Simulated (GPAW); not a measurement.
# Electron transmission: Al chain with one Ag atom in line

The transmission of an Al chain with one Ag atom in line, at zero bias (PBE in GPAW, DZP basis). The grey steps count the channels that the perfect lead has open at each energy, the most that could pass. Both spins are treated alike.

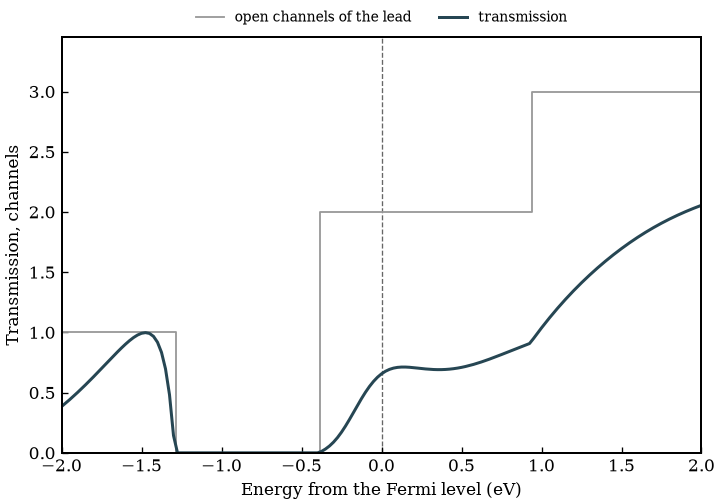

At the Fermi level the lead offers two channels for each spin, of which 0.656 gets through. That makes a conductance of 0.656 G₀ (G₀ = 2e²/h) at low temperature; averaged over the energies that count at 300 K it is 0.644 G₀. The leads are straight, evenly spaced chains, which a free chain of such atoms needn't be.

Unless a measurement is named, the values are calculated.

Cost of the run (GPAW, transmission, PBE, LCAO, Al14Ag, 15 atoms, k-mesh 1×1×2, basis dzp, transverse mesh 1×1): 64 s of wall time on 1 thread of Arm Neoverse V1, shared host.
